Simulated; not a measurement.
# Run report: EuRh3B, single-point calculation (part 1 of 2)

EuRh3B (Pm-3m, 5 atoms in the cell), computed with DFT, r2SCAN, plane waves, PAW, spin-polarised.

The structure was built on a prototype by a generator; it need not be a known phase. Figures and captions count atoms from 1; the log counts them from 0 in places.

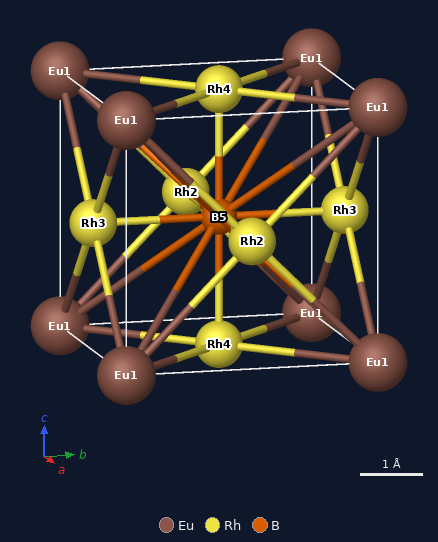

*The input geometry (ball-and-stick view of the cell of the calculation, seen slightly off an axis; atoms are numbered from 1 in the order of the input). An atom can appear more than once, as a periodic image.*

## The input
```yaml
crystal:
  lattice:
    - [4.2168268539, 0.0, 0.0]
    - [0.0, 4.2168268539, 0.0]
    - [0.0, 0.0, 4.2168268539]
  atoms:
    - { symbol: Eu, position: [0.0, 0.0, 0.0], spin: 7.11 }
    - { symbol: Rh, position: [0.0, 0.5, 0.5], spin: -0.25 }
    - { symbol: Rh, position: [0.5, 0.0, 0.5], spin: -0.25 }
    - { symbol: Rh, position: [0.5, 0.5, 0.0], spin: -0.25 }
    - { symbol: B, position: [0.5, 0.5, 0.5] }
basis:
  ecutwfc: 500
kpoints:
  mp_grid: { grid: [8, 8, 8], shift: [0.5, 0.5, 0.5] }
hamiltonian:
  xc: r2scan
scf:
  occupations: { method: gaussian, width: 0.05 }
  lower_state_search: "off"
output:
  forces: true
  eigenvalues: true
  stress: true
magnetization:
  spin_polarized: true
```

Run on 8 threads of Intel Xeon (Granite Rapids), 32 GiB of memory available, shared host.

Run as:
```bash
dft run input.yaml --threads 8 --pin off --max-ram 14336MiB --backend cpu --events-out ev --progress --plain --runs-dir out
```

## Log
```
Engine: dft, x86_64-unknown-linux-gnu
Pseudopotentials: kind: paw
Pseudopotential: Eu, paw, valence charge 17, recommended cutoff 500 eV (meta_gga), Eu.paw
Pseudopotential: Rh, paw, valence charge 17, recommended cutoff 500 eV (meta_gga), Rh.paw
Pseudopotential: B, paw, valence charge 3, recommended cutoff 500 eV (meta_gga), B.paw
Functional definition: r2SCAN
  parameter k0 = 0.174
  parameter k1 = 0.065
  parameter a1 = 4.9479
  exchange = r2scan_x(k0 = k0, k1 = k1, a1 = a1)
  correlation = r2scan_c
Crystal: 5 atoms, lattice volume = 74.982 Å³
Basis set: ecut = 500 eV, 1935 PW (Γ), exchange–correlation on 128×128×128 points (64 copies of the dense FFT grid, shifted against one another)
Bands: 48, of which v1, the nominal top of the filled ones, is band 36 counted from 1 (35 counted from 0)
Symmetry: 48 space group operations
Space group: Pm-3m (ITA 221), of the structure as read, at distance tolerance 4.2e-5 Å
Magnetic group: BNS 221.92 (UNI 1594), of the structure as read, at distance tolerance 4.2e-5 Å
k-points: 20 of 512
Non-local potential: Eu, projectors of the file, l = 0: 3, l = 1: 2, l = 2: 2, l = 3: 3
Non-local potential: Rh, projectors of the file, l = 0: 3, l = 1: 2, l = 2: 2, l = 3: 1
Non-local potential: B, projectors of the file, l = 0: 2, l = 1: 2, l = 2: 1
PAW form: soft (Blöchl's): semilocal exchange-correlation on the pseudo side does not see the compensation charge
PAW frozen core: Eu, regenerated for the run's functional (the file was generated under x = pbe(κ = 0.804, μ = 0.2195149727645171), c = pbe(β = 0.06672455060314922))
PAW frozen core: Rh, regenerated for the run's functional (the file was generated under x = pbe(κ = 0.804, μ = 0.2195149727645171), c = pbe(β = 0.06672455060314922))
PAW frozen core: B, regenerated for the run's functional (the file was generated under x = pbe(κ = 0.804, μ = 0.2195149727645171), c = pbe(β = 0.06672455060314922))
PAW one-centre angular grid: Eu, 2702 points (default); XC on 160 Gauss nodes
PAW one-centre angular grid: Rh, 590 points (default); XC on 160 Gauss nodes
PAW one-centre angular grid: B, 302 points (default); XC on 160 Gauss nodes
Initial density: superposition of atomic densities (chi_scale 0.1, normalization cell)
Starting moments: Σ|m| = 7.86 μB on 4 of 5 sites
Initial wavefunctions: pseudopotential atomic-orbital guess
Functional: x = r2scan, c = r2scan; τ floored in thin density (d = 2e-4 eV/Å³)
```

Timing: the run behind this (5 atoms in its input) needed 4.8 s (wall time) on 8 threads of Intel Xeon 6975P-C (Granite Rapids). The machine was shared with other jobs. The program was a development build.
